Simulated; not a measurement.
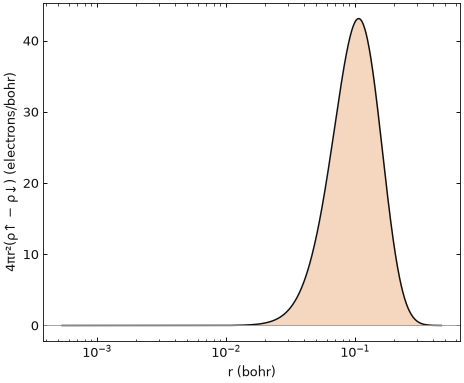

System: the Pu⁷¹⁺ ion, configuration [Ar] 3d5 (high spin). Computed with the in-house radial solver: scalar-relativistic Kohn-Sham, PBEsol, spin-polarised, spherical densities, finite nucleus.

The plot shows the radial spin density.

> Read the plot.

The curve integrates to 5 unpaired electrons, held by 3d (+5). Its largest value, 43.1 electrons/bohr, lies near r = 0.11 bohr. Regions of the opposite sign are negligible.

Run time: the run behind this needed 0.17 s on one thread (processor not recorded).
